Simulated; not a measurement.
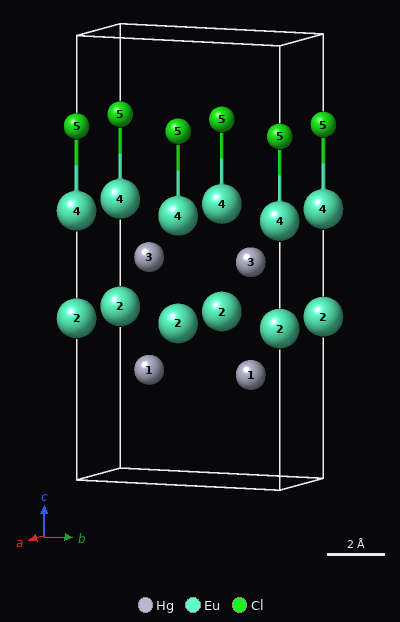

The structure as given in the input (ball-and-stick view of the 1 × 2 repeat of the cell, with the vacuum cut short, seen slightly off an axis; atoms are numbered from 1 in the order of the input). An atom can appear more than once, as a periodic image.

## Geometry relaxation, with input and output: Eu$_{2}$Hg$_{2}$Cl

Eu$_{2}$Hg$_{2}$Cl (slab, 5 atoms in the cell), computed with DFT, PBE, plane waves, PAW.

The run did not end well. The input holds or restrains some coordinates. Forces given for the steps count only the free coordinates. Figures and captions count atoms from 1; the log counts them from 0 in places.

### Input file
```yaml
crystal:
  lattice:
    - [3.8955738777, 0.0, 0.0]
    - [0.0, 3.8955738777, 0.0]
    - [0.0, 0.0, 24.8433608166]
  atoms:
    - { symbol: Hg, position: [0.5, 0.5, 0.3421437245] }
    - { symbol: Eu, position: [0.0, 0.0, 0.4205464396], spin: 7.59 }
    - { symbol: Hg, position: [0.5, 0.5, 0.5031094986] }
    - { symbol: Eu, position: [0.0, 0.0, 0.5741799632], spin: 7.59 }
    - { symbol: Cl, position: [0.0, 0.0, 0.6949365719], spin: 1.0 }
basis:
  ecutwfc: 420
kpoints:
  mp_grid: { grid: [8, 8, 1] }
hamiltonian:
  xc: pbe
scf:
  occupations: { method: gaussian, width: 0.1 }
  lower_state_search: "off"
  mixing: { algorithm: broyden, beta: 1.0, ndim: 1, preconditioner: none }
  max_iter: 80
output:
  forces: true
  eigenvalues: true
magnetization:
  spin_polarized: true
relax:
  adjacent_minimum: "off"
  f_tol: 0.02
  max_steps: 25
  constraints: [{ sites: [0, 1, 2, 3] }, { site: 4, fix: xy }]
efield:
  axis: 3
  dipole_correction: true
  ramp_width: 0.04
```

Machine: 4 threads of Arm Neoverse V1, 24 GiB of memory available, shared host.

Command:
```bash
dft run input.yaml --threads 4 --pin off --max-ram 10240MiB --backend cpu --events-out ev --progress --plain --runs-dir out
```

### Log
```
The last accepted step is kept in [file] (removed where the run ends without a failure and the disk answers)
Engine: dft, aarch64-unknown-linux-gnu
Pseudopotentials: kind: paw
Pseudopotential: Hg, paw, valence charge 20, recommended cutoff 420 eV (normal), Hg.paw
Pseudopotential: Eu, paw, valence charge 17, recommended cutoff 420 eV (normal), Eu.paw
Pseudopotential: Cl, paw, valence charge 7, recommended cutoff 420 eV (normal), Cl.paw
Functional definition: PBE
  parameter kappa = 0.804
  parameter beta = 0.06672455060314922
  exchange = pbe_x(kappa = kappa, mu = beta*pi^2/3)
  correlation = pbe_c(beta = beta)
Crystal: 5 atoms, lattice volume = 377.010 Å³
Basis set: ecut = 420 eV, 7435 PW (Γ), exchange–correlation on 54×54×360 points (8 copies of the dense FFT grid, shifted against one another)
Bands: 59, of which v1, the nominal top of the filled ones, is band 41 counted from 1 (40 counted from 0)
Symmetry: 8 space group operations
k-points: 15 of 64
Non-local potential: Hg, projectors of the file, l = 0: 3, l = 1: 2, l = 2: 2, l = 3: 1
Non-local potential: Eu, projectors of the file, l = 0: 3, l = 1: 2, l = 2: 2, l = 3: 3
Non-local potential: Cl, projectors of the file, l = 0: 2, l = 1: 2, l = 2: 2
PAW form: soft (Blöchl's): semilocal exchange-correlation on the pseudo side does not see the compensation charge
PAW one-centre angular grid: Hg, 590 points (default); XC on 64 Gauss nodes
PAW one-centre angular grid: Eu, 590 points (default); XC on 64 Gauss nodes
PAW one-centre angular grid: Cl, 110 points (default); XC on 64 Gauss nodes
Initial density: superposition of atomic densities (neutral atoms: chi_scale 0, normalization atom)
Starting moments: Σ|m| = 16.18 μB on 3 of 5 sites
Initial wavefunctions: pseudopotential atomic-orbital guess
Functional: x = pbe(κ = 0.804, μ = 0.2195149727645171), c = pbe(β = 0.06672455060314922)
SCF iter   1: F=—  HF=-46240.243573 eV  |F-HF|=—  |Δ(HF+E_count)|=         —  Δρ=1.44e-1 (↑1.44e-1 ↓1.05e-1)  dr2=2.09e1  dr2_m=5.29e1  M=15.412 μB ∫|m|=15.567 μB  β_m=1.00  ethr=3.10e-3  p=-0.000 e·Å  D=-8.55e-7 V/Å  ΔV_dip=0.00 eV  dr2_dipole=7.74e0  V_vac-E_F(+/−)=5.52/5.52 eV  ⟨swp⟩=7.5  Hψ=7070  notcnv=0
efield: sawtooth ramp at fractional position 0.9985 (placed from the atoms, in the widest stretch of the axis that holds none; the zero of the levels goes with the place), width 0.0400; the density the first Hamiltonian is built on has a dipole p = -0.000 e·Å; the dipole correction subtracts the counter field D = -8.55e-7 V/Å, which shifts the + side's vacuum level by +0.00 eV against the − side's; the planar-averaged density in the ramp window peaks in size at 1.9e-6 e/Å³
SCF iter   2: F=—  HF=-47275.879890 eV  |F-HF|=—  |Δ(HF+E_count)|=    1.04e3  Δρ=5.19e-1 (↑5.19e-1 ↓1.80e-1)  dr2=3.21e4  dr2_m=1.87e2  M=0.483 μB ∫|m|=0.775 μB  β_m=1.00  ethr=3.10e-3  p=-5.680 e·Å  D=-2.73e0 V/Å  ΔV_dip=67.73 eV  dr2_dipole=2.91e4  V_vac-E_F(+/−)=51.68/-16.05 eV  ⟨swp⟩=40.5  Hψ=60462  notcnv=6  defer=397  κ⁻¹=1.0e0(r=1)
SCF iter   3: F=—  HF=-46388.203783 eV  |F-HF|=—  |Δ(HF+E_count)|=    8.88e2  Δρ=2.07e-1 (↑1.99e-1 ↓2.07e-1)  dr2=2.71e3  dr2_m=4.05e-1  M=0.670 μB ∫|m|=0.726 μB  β_m=1.00  ethr=3.10e-3  p=-0.261 e·Å  D=-1.25e-1 V/Å  ΔV_dip=3.11 eV  dr2_dipole=9.96e2  V_vac-E_F(+/−)=19.26/16.02 eV  ⟨swp⟩=24.7  Hψ=35902  notcnv=0  defer=276  κ⁻¹=1.0e0(r=1)
SCF iter   4: F=—  HF=-72635.671345 eV  |F-HF|=—  |Δ(HF+E_count)|=    2.62e4  Δρ=6.67e-1 (↑6.67e-1 ↓6.65e-1)  dr2=8.33e4  dr2_m=2.46e-1  M=1.375 μB ∫|m|=2.244 μB  β_m=1.00  ethr=3.10e-3  p=25.968 e·Å  D=1.25e1 V/Å  ΔV_dip=-309.64 eV  dr2_dipole=7.01e4  V_vac-E_F(+/−)=-104.89/205.88 eV  ⟨swp⟩=46.0  Hψ=108815  notcnv=1333  defer=432  κ⁻¹=1.0e0(r=1)
SCF iter   5: F=—  HF=-52124.669876 eV  |F-HF|=—  |Δ(HF+E_count)|=    2.05e4  Δρ=6.65e-1 (↑6.65e-1 ↓6.63e-1)  dr2=4.89e4  dr2_m=1.75e-1  M=-0.035 μB ∫|m|=0.114 μB  β_m=1.00  ethr=3.10e-3  p=-6.137 e·Å  D=-2.95e0 V/Å  ΔV_dip=73.18 eV  dr2_dipole=1.02e4  V_vac-E_F(+/−)=224.62/157.34 eV  ⟨swp⟩=34.7  Hψ=55918  notcnv=0  defer=477  κ⁻¹=1.0e0(r=1)
SCF iter   6: F=—  HF=-181491.254728 eV  |F-HF|=—  |Δ(HF+E_count)|=    1.29e5  Δρ=9.89e-1 (↑9.84e-1 ↓9.89e-1)  dr2=1.32e5  dr2_m=1.86e0  M=0.620 μB ∫|m|=3.029 μB  β_m=1.00  ethr=3.10e-3  p=-190.459 e·Å  D=-9.14e1 V/Å  ΔV_dip=2271.01 eV  dr2_dipole=6.76e4  V_vac-E_F(+/−)=1927.31/-347.11 eV  ⟨swp⟩=46.0  Hψ=107918  notcnv=1230  defer=540  κ⁻¹=1.0e0(r=1)
SCF iter   7: F=—  HF=-76239.897863 eV  |F-HF|=—  |Δ(HF+E_count)|=    1.05e5  Δρ=6.72e-1 (↑6.72e-1 ↓6.71e-1)  dr2=5.29e4  dr2_m=6.74e-1  M=0.177 μB ∫|m|=1.725 μB  β_m=1.00  ethr=3.10e-3  p=-20.042 e·Å  D=-9.62e0 V/Å  ΔV_dip=238.98 eV  dr2_dipole=7.97e3  V_vac-E_F(+/−)=665.24/419.18 eV  ⟨swp⟩=46.0  Hψ=85430  notcnv=955  defer=530  κ⁻¹=1.0e0(r=1)
SCF iter   8: F=—  HF=-135823.121389 eV  |F-HF|=—  |Δ(HF+E_count)|=    5.96e4  Δρ=1.08e0 (↑1.08e0 ↓1.08e0)  dr2=1.26e5  dr2_m=1.98e0  M=-1.563 μB ∫|m|=2.142 μB  β_m=1.00  ethr=3.10e-3  p=85.091 e·Å  D=4.08e1 V/Å  ΔV_dip=-1014.62 eV  dr2_dipole=3.69e4  V_vac-E_F(+/−)=-411.07/611.38 eV  ⟨swp⟩=46.0  Hψ=102019  notcnv=1232  defer=538  κ⁻¹=1.0e0(r=1)
SCF iter   9: F=—  HF=-62055.414177 eV  |F-HF|=—  |Δ(HF+E_count)|=    7.38e4  Δρ=9.37e-1 (↑9.23e-1 ↓9.37e-1)  dr2=5.21e4  dr2_m=1.29e0  M=-0.087 μB ∫|m|=0.103 μB  β_m=1.00  ethr=3.10e-3  p=-14.748 e·Å  D=-7.08e0 V/Å  ΔV_dip=175.86 eV  dr2_dipole=6.10e2  V_vac-E_F(+/−)=337.46/164.45 eV  ⟨swp⟩=35.6  Hψ=64566  notcnv=1  defer=533  κ⁻¹=1.0e0(r=1)
SCF iter  10: F=—  HF=-133613.052338 eV  |F-HF|=—  |Δ(HF+E_count)|=    7.16e4  Δρ=1.01e0 (↑1.01e0 ↓1.01e0)  dr2=1.19e5  dr2_m=3.44e-1  M=-0.719 μB ∫|m|=1.837 μB  β_m=1.00  ethr=3.10e-3  p=-110.354 e·Å  D=-5.30e1 V/Å  ΔV_dip=1315.85 eV  dr2_dipole=4.22e4  V_vac-E_F(+/−)=1042.09/-272.36 eV  ⟨swp⟩=46.0  Hψ=103526  notcnv=1191  defer=545  κ⁻¹=1.0e0(r=1)
SCF iter  11: F=—  HF=-84807.403735 eV  |F-HF|=—  |Δ(HF+E_count)|=    4.88e4  Δρ=7.08e-1 (↑7.07e-1 ↓7.08e-1)  dr2=1.15e5  dr2_m=1.58e-1  M=-0.094 μB ∫|m|=1.378 μB  β_m=1.84  ethr=3.10e-3  p=62.824 e·Å  D=3.02e1 V/Å  ΔV_dip=-749.11 eV  dr2_dipole=1.19e5  V_vac-E_F(+/−)=-99.50/646.28 eV  ⟨swp⟩=46.0  Hψ=126571  notcnv=1208  defer=558
Mixer restart at iter 11: flushing history
spin-set hold released at iteration 11 (site moments contracting): the magnetisation degrees of freedom join the quasi-Newton model from the next iteration; the mixer history was flushed
SCF iter  12: F=—  HF=-338772.570905 eV  |F-HF|=—  |Δ(HF+E_count)|=    2.54e5  Δρ=9.25e-1 (↑9.04e-1 ↓9.25e-1)  dr2=1.59e5  dr2_m=1.74e0  M=-0.827 μB ∫|m|=1.933 μB  β_m=1.00  ethr=3.10e-3  p=-641.657 e·Å  D=-3.08e2 V/Å  ΔV_dip=7651.06 eV  dr2_dipole=1.88e5  V_vac-E_F(+/−)=7248.23/-350.12 eV  ⟨swp⟩=46.0  Hψ=112677  notcnv=1221  defer=549  κ⁻¹=1.0e0(r=1)
SCF iter  13: F=—  HF=-110147.860724 eV  |F-HF|=—  |Δ(HF+E_count)|=    2.29e5  Δρ=7.13e-1 (↑7.13e-1 ↓7.07e-1)  dr2=6.15e4  dr2_m=3.90e-1  M=0.705 μB ∫|m|=1.011 μB  β_m=1.00  ethr=3.10e-3  p=-244.293 e·Å  D=-1.17e2 V/Å  ΔV_dip=2912.93 eV  dr2_dipole=2.09e4  V_vac-E_F(+/−)=3063.08/178.12 eV  ⟨swp⟩=46.0  Hψ=94752  notcnv=1109  defer=537  κ⁻¹=1.0e0(r=1)
SCF iter  14: F=—  HF=-99454.158412 eV  |F-HF|=—  |Δ(HF+E_count)|=    1.07e4  Δρ=1.07e0 (↑1.07e0 ↓1.07e0)  dr2=7.01e4  dr2_m=8.61e-1  M=0.156 μB ∫|m|=2.487 μB  β_m=1.89  ethr=3.10e-3  p=18.398 e·Å  D=8.83e0 V/Å  ΔV_dip=-219.38 eV  dr2_dipole=8.26e3  V_vac-E_F(+/−)=-198.62/21.17 eV  ⟨swp⟩=46.0  Hψ=105347  notcnv=1225  defer=545  κ⁻¹=1.0e0(r=1)
WARN: SCF iteration 14: the Harris–Foulkes energy stands at -9.9454e4 eV, against -46240.2436 eV at iteration 1 (that of least residual so far), and has stood under the runaway watch's bar for 3 iterations running; the SCF is not ended for it (`scf.max_iter` in the input reference has the rule and what to try)
SCF iter  15: F=—  HF=-57599.291917 eV  |F-HF|=—  |Δ(HF+E_count)|=    4.19e4  Δρ=5.34e-1 (↑5.34e-1 ↓5.33e-1)  dr2=4.11e4  dr2_m=4.68e-1  M=-0.095 μB ∫|m|=1.368 μB  β_m=1.03  ethr=3.10e-3  p=-59.456 e·Å  D=-2.85e1 V/Å  ΔV_dip=708.95 eV  dr2_dipole=2.76e4  V_vac-E_F(+/−)=649.43/-52.53 eV  ⟨swp⟩=46.0  Hψ=99616  notcnv=1141  defer=576  κ⁻¹=1.0e0(r=1)
SCF iter  16: F=—  HF=-89372.514548 eV  |F-HF|=—  |Δ(HF+E_count)|=    3.18e4  Δρ=7.67e-1 (↑7.67e-1 ↓7.63e-1)  dr2=6.63e4  dr2_m=5.33e-1  M=0.040 μB ∫|m|=0.989 μB  β_m=1.00  ethr=3.10e-3  p=69.746 e·Å  D=3.35e1 V/Å  ΔV_dip=-831.64 eV  dr2_dipole=7.17e3  V_vac-E_F(+/−)=435.35/1271.90 eV  ⟨swp⟩=46.0  Hψ=105989  notcnv=973  defer=548  κ⁻¹=1.0e0(r=1)
SCF iter  17: F=—  HF=-86787.767411 eV  |F-HF|=—  |Δ(HF+E_count)|=    2.58e3  Δρ=5.81e-1 (↑5.80e-1 ↓5.81e-1)  dr2=1.21e5  dr2_m=4.50e-2  M=-0.201 μB ∫|m|=0.443 μB  β_m=1.00  ethr=3.10e-3  p=91.904 e·Å  D=4.41e1 V/Å  ΔV_dip=-1095.85 eV  dr2_dipole=1.42e5  V_vac-E_F(+/−)=-28.64/1065.70 eV  ⟨swp⟩=46.0  Hψ=112840  notcnv=781  defer=541  κ⁻¹=1.0e0(r=1)
SCF iter  18: F=—  HF=-152380.372629 eV  |F-HF|=—  |Δ(HF+E_count)|=    6.56e4  Δρ=8.02e-1 (↑7.99e-1 ↓8.02e-1)  dr2=1.14e5  dr2_m=3.05e-1  M=0.219 μB ∫|m|=1.260 μB  β_m=1.00  ethr=3.10e-3  p=-207.173 e·Å  D=-9.94e1 V/Å  ΔV_dip=2470.31 eV  dr2_dipole=1.10e5  V_vac-E_F(+/−)=2362.93/-103.86 eV  ⟨swp⟩=46.0  Hψ=107498  notcnv=1238  defer=532  κ⁻¹=1.0e0(r=1)
SCF iter  19: F=—  HF=-126094.132496 eV  |F-HF|=—  |Δ(HF+E_count)|=    2.63e4  Δρ=9.40e-1 (↑9.38e-1 ↓9.40e-1)  dr2=1.01e5  dr2_m=1.67e-1  M=-0.300 μB ∫|m|=0.723 μB  β_m=1.00  ethr=3.10e-3  p=-73.599 e·Å  D=-3.53e1 V/Å  ΔV_dip=877.58 eV  dr2_dipole=1.59e3  V_vac-E_F(+/−)=2681.34/1804.52 eV  ⟨swp⟩=46.0  Hψ=110899  notcnv=653  defer=552  κ⁻¹=1.0e0(r=1)
```

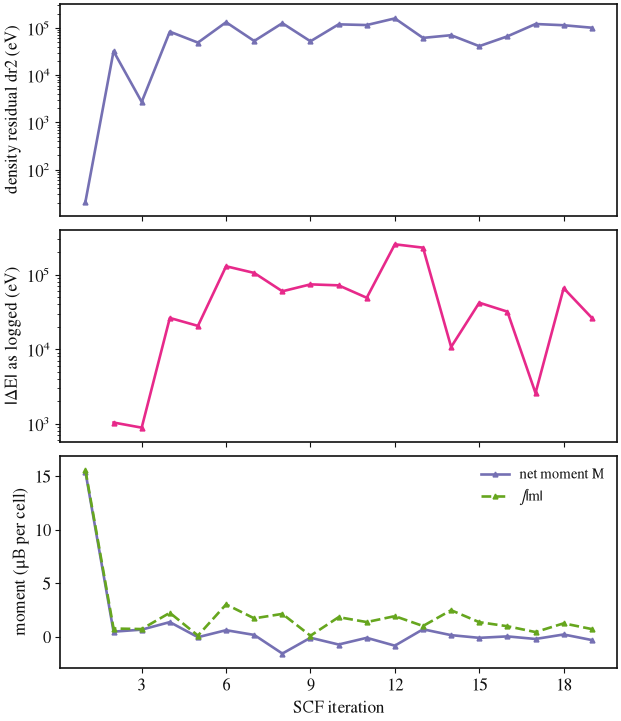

Convergence of the self-consistent field: density residual dr2, size of the energy change and magnetic moment against the SCF iteration. The run ended after 19 iterations. The net moment doesn't settle. Over the last steps it still swings between −0.3 and 0.2 μB per cell.

### What the run reported

| quantity | value |
| --- | --- |
| outcome | stopped at the time limit |
| wall time | 6.7 min (CPU time 27 min) |
| peak memory | 1 GiB |

### What went wrong

This input holds a deliberate fault: mixing far too strong (`scf.mixing`). Undamped mixing lets the charge slosh. The run was cut off by its time limit, so the output is incomplete.
